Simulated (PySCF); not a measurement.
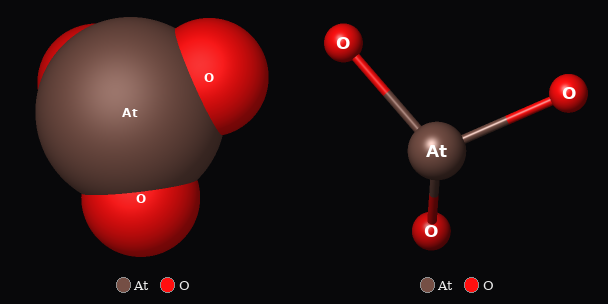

Two views of one molecule.

Charge −1, singlet.

> Which formula does it have?

AtO₃⁻, 4 atoms: 1 astatine and 3 oxygen.

> Which point group does it belong to?

C3v.

More results for the same structure follow; atom numbers are the same in all pictures, views and colours differ. The geometry was computed by an optimisation with PBE0/def2-SVPD with core potentials.

**Geometry**

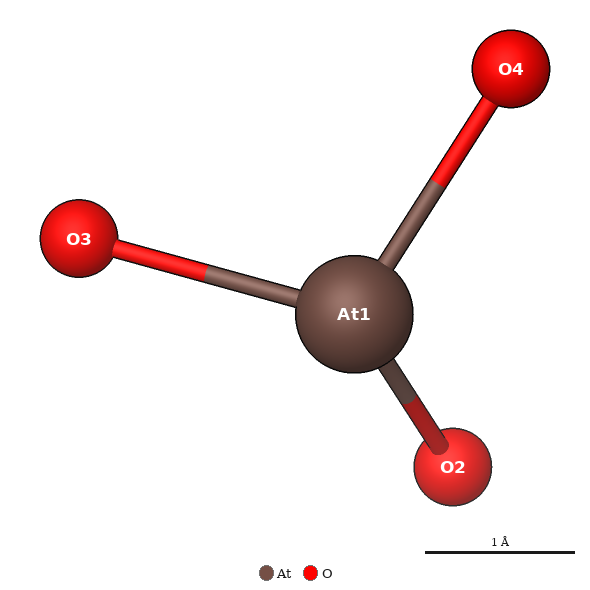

Numbered structure.

> Describe the coordination of atom 1.

At1 has 3 neighbours (O2 at 1.96, O3 at 1.96, O4 at 1.96 Å); the arrangement is trigonal pyramidal.

**Charges**

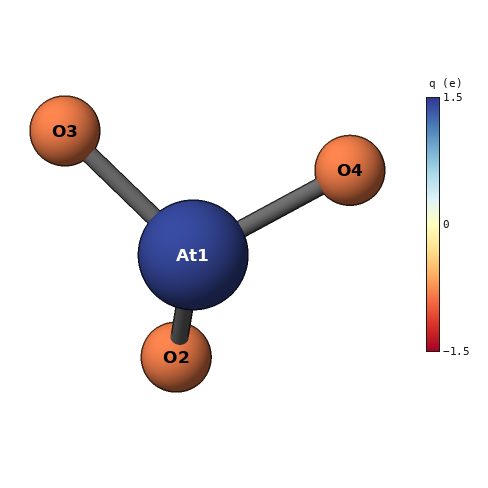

Atoms are coloured by their atomic polar tensor charges. Level of theory: RKS-based PBE0, At def2-SVPD with ECP60, O def2-SVPD; scalar-relativistic core potentials; density fitting (PySCF 2.14.0).

Give the atomic polar tensor charges atom by atom.

```tsv
atom	value (e)
At1	1.40
O2	−0.80
O3	−0.80
O4	−0.80
```

**Thermal motion**

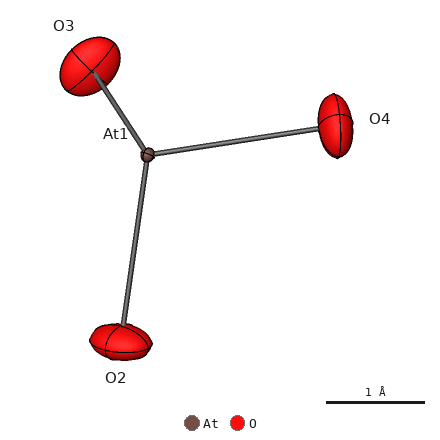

Displacement ellipsoids at the 50 % level, enlarged 3 times, from the internal vibrations of the free molecule (harmonic, no overall translation or rotation; no half-axis is drawn under 0.075 Å). Vibrations computed with RKS-based PBE0, At def2-SVPD with ECP60, O def2-SVPD; scalar-relativistic core potentials; density fitting (PySCF 2.14.0). Temperature: 298 K.

> Which atom has the largest mean-square displacement?

O2, O3, O4, with U_eq = 0.0034 Å².

Give the displacement parameters, one line for each set of equivalent atoms.

| atom | U_eq (Å²) | rms amplitudes (Å) |
| --- | --- | --- |
| At1 | 0.00007 | 0.007, 0.007, 0.010 |
| O2, O3, O4 | 0.0034 | 0.038, 0.057, 0.075 |

**Electronic properties**

Method: RKS-based PBE0, At def2-SVPD with ECP60, O def2-SVPD; scalar-relativistic core potentials; density fitting (PySCF 2.14.0).

> What is the HOMO energy (Kohn–Sham orbital)?

−2.67 eV.

> What is the harmonic zero-point energy?

16.6 kJ/mol.

> Give the ideal-gas entropy at 298 K (rigid rotor, harmonic) at this level.

305.0 J/(mol K).

> Give the mean static polarisability at this level.

66.5 bohr³.

The PySCF run behind this (4 atoms in its input) needed 18 s (wall time) on 4 threads (processor not recorded).
